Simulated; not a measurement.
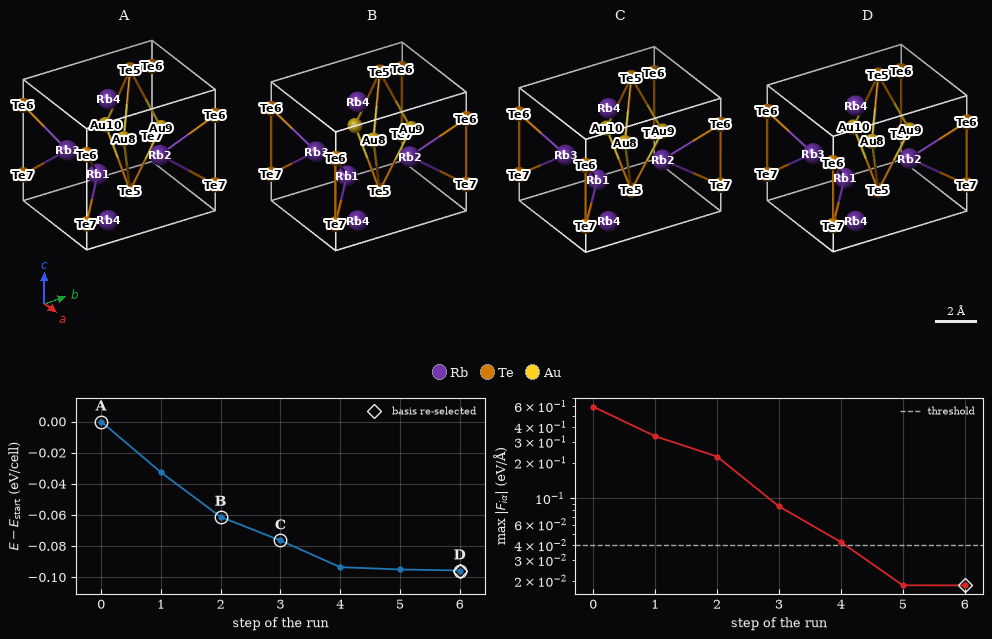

Frames of a relaxation of solid Rb₄Te₃Au₃ (a generated structure, set up in P-6m2) (coarse preliminary run), marked on the history of the run. The picture is a ball-and-stick view of the cell of the calculation, seen slightly off an axis.

These are results of DFT PBE, scalar-relativistic, plane waves, PAW, not measurements. (plane-wave cutoff 420 eV; k-point mesh 3 × 3 × 4; occupations gaussian; smearing width 0.1 eV; no spin polarisation; cell and atoms relaxed; force threshold 0.04 eV/Å; at most 70 steps)

Q: Describe the path.

A: The largest moves relative to the cell, 0.081 Å, are those of Te6 and Te7. Te7 goes along +c. Largest moves by element: Te 0.081 Å, Au 0.045 Å, Rb 0.001 Å. Cell: a = b 9.602 → 9.986 Å (+4.0 %), c 6.164 → 5.876 Å (−4.7 %). Volume +3.1 %. Some distances before and after: Te6–Te7 3.535 → 3.208 Å, Rb1–Au10 3.484 → 3.657 Å, Te5–Au10 3.474 → 3.356 Å, Te6–Te7 (another image) 2.629 → 2.667 Å. Bond angles that change, for instance: Te6–Rb3–Te7 63.2° → 56.5°, Rb1–Te6–Rb2 95.0° → 99.4°, Rb1–Te6–Te7 121.6° → 118.2°. The space group stays P-6m2 (No. 187). After 5 accepted moves (6 points after the start) the energy has fallen by 95.7 meV per cell of the calculation. The largest force component goes from 0.6 to 0.018 eV/Å. The pressure goes from 0.23 to −0.03 GPa. The SCF was repeated once at an unchanged geometry on a basis and grid sized afresh for the cell, which shifted the energy by 0.7 meV per cell of the calculation at most. Cost: 3.1 min on 1 thread of Intel(R) Xeon(R) Platinum 8488C (Sapphire Rapids), with other jobs on the host, peak memory 0.89 GiB. From step 0 to 2: Te atoms move most (0.06 Å), volume +1.2 %, energy −61.2 meV per cell of the calculation. From step 2 to 3: Au atoms move most (0.05 Å), volume +1.4 %, energy −15.2 meV per cell of the calculation. From step 3 to 6: Te atoms move most (0.02 Å), volume +0.5 %, energy −19.3 meV per cell of the calculation.

```tsv
step	E − E(0), meV/atom	largest force component, eV/Å	pressure, GPa	volume, Å³/atom	note
0	0.00	0.5962	0.23	49.221	
1	-3.26	0.3358	-0.07	49.533	
2	-6.12	0.2260	-0.05	49.806	
3	-7.64	0.0857	0.16	50.515	
4	-9.35	0.0428	0.01	50.464	
5	-9.50	0.0184	-0.02	50.744	
6	-9.57	0.0184	-0.03	50.744	same geometry, new basis
```

Limits of the set-up: layers or molecules are held without a dispersion correction, so their spacing is unreliable.
